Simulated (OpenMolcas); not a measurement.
**SiBr4 (SMILES Br[Si](Br)(Br)Br): HF/cc-pVTZ (RICD fitting, fitting threshold 1e-05)**

What is the vertical ionisation energy of SiBr4 at HF/cc-pVTZ (RICD fitting, fitting threshold 1e-05)? 

The calculation is run with OpenMolcas 26.06.

## Step 1: Starting point

SiBr4 has 5 atoms, charge 0, and is taken as a singlet. As SMILES, `Br[Si](Br)(Br)Br`. The shape is that of a GFN2-xTB optimisation.

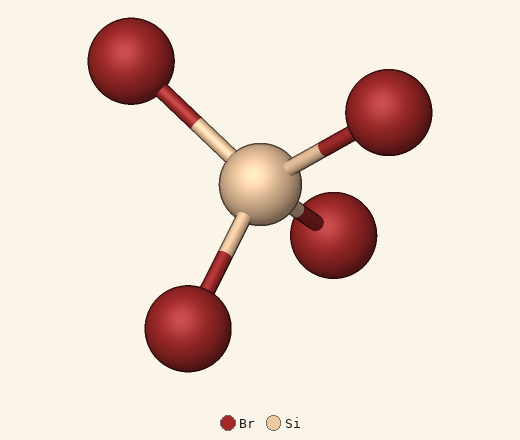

The structure, seen from a chosen angle (bromine red, silicon light orange).

## Step 2: A single-point energy at HF/cc-pVTZ (RICD fitting, fitting threshold 1e-05)

job.input reads:

```
* Br4Si Hartree-Fock

&GATEWAY
  BasLib = $CurrDir
  Coord
  5
  angstrom
  Br      -1.206870       0.111140       1.846470
  Si       0.000160       0.000140      -0.000410
  Br       1.851430      -1.137800       0.398170
  Br      -1.163650      -1.015700      -1.580130
  Br       0.518930       2.042210      -0.664100
  Basis = cc-pVTZ
  Group = NoSym
  RICD
  CDThreshold = 1e-05

&SEWARD

&SCF
  PrOrbitals = 1 1
```

The basis set cc-pVTZ is read from a file made from the Basis Set Exchange's data (not shown).

On the command line:

```
$ export MOLCAS_MEM=1860
$ pymolcas job.input > job.log
```

Output, cut to the lines that bear on the results:

```text
--- Start Module: gateway ---
[...]
--- Stop Module: gateway /rc=_RC_ALL_IS_WELL_ ---
[...]
--- Start Module: seward ---
[...]
      Basis functions          206
--- Stop Module: seward /rc=_RC_ALL_IS_WELL_ ---
[...]
--- Start Module: scf ---
[...]
       Convergence after  11 Iterations
[...]
::    Total SCF energy                             -10578.9948513682
[...]
      Total spin, S                                     0.0000000000
[...]
      Total electronic charge=  154.000000
      Total            charge=   -0.000000
[...]
      Dipole Moment (debye):
      Origin of the operator (angstrom)=   -0.0000   -0.0000    0.0001
                   X=  1.2507E-03               Y=  2.2843E-03               Z= -1.5685E-03           Total=  3.0401E-03
      Quadrupole Moment (debye*angstrom):
[...]
--- Stop Module: scf /rc=_RC_ALL_IS_WELL_ ---
[...]
```

Wall time 48 s (1 thread of Arm Neoverse V1, shared host); peak memory 0.28 GiB.

## Step 3: The doublet cation

job.input reads:

```
>>> EXPORT MOLCAS_PRINT=2

&GATEWAY
  BasLib=$CurrDir
  Coord
  5
  angstrom
  Br      -1.206870       0.111140       1.846470
  Si       0.000160       0.000140      -0.000410
  Br       1.851430      -1.137800       0.398170
  Br      -1.163650      -1.015700      -1.580130
  Br       0.518930       2.042210      -0.664100
  Basis=cc-pVTZ
  Group=NoSym
  RICD
  CDThreshold=1e-05

&SEWARD

&SCF
  UHF
  Charge=1
  Spin=2
  PrOrbitals=1 1
```

The basis set cc-pVTZ is read from a file made from the Basis Set Exchange's data (not shown).

On the command line:

```
$ export MOLCAS_MEM=1860
$ pymolcas job.input > job.log
```

Output, cut to the lines that bear on the results:

```text
--- Start Module: gateway ---
[...]
--- Stop Module: gateway /rc=_RC_ALL_IS_WELL_ ---
[...]
--- Start Module: seward ---
[...]
      Basis functions          206
--- Stop Module: seward /rc=_RC_ALL_IS_WELL_ ---
[...]
--- Start Module: scf ---
[...]
       Convergence after  57 Iterations
[...]
::    Total SCF energy                             -10578.6104541888
[...]
      Total spin, S                                     0.5058701665
[...]
      Total electronic charge=  153.000000
      Total            charge=    1.000000
[...]
      Dipole Moment (debye):
      Origin of the operator (angstrom)=   -0.0000   -0.0000    0.0001
                   X=  4.3717E+00               Y= -2.7544E+00               Z=  1.1778E+00           Total=  5.2996E+00
      Center of Charge (angstrom)
[...]
--- Stop Module: scf /rc=_RC_ALL_IS_WELL_ ---
[...]
```

It took 5.6 min on 1 thread of Arm Neoverse V1, shared host; peak memory 0.32 GiB.

## Step 4: Outcome

Level: HF/cc-pVTZ (RICD fitting, fitting threshold 1e-05).

| quantity | value |
| --- | --- |
| singlet SiBr4: total energy | -10578.99485 Eh |
| singlet SiBr4: dipole moment | 0.00 D |
| singlet SiBr4: HOMO energy | -11.63 eV |
| singlet SiBr4: LUMO energy | 1.78 eV |
| singlet SiBr4: HOMO–LUMO gap | 13.41 eV |
| doublet cation: total energy | -10578.61045 Eh |
| doublet cation: HOMO energy (highest over α and β) | -15.81 eV |
| doublet cation: LUMO energy (lowest over α and β) | -9.00 eV |
| doublet cation: ⟨S²⟩ | 0.762 |
| vertical ionisation energy (to the doublet cation) | 10.460 eV |

**Reading.** The vertical ionisation energy comes to 10.46 eV (1009 kJ/mol). −ε(HOMO) before ionisation, 11.63 eV, is 1.17 eV above this ionisation energy.
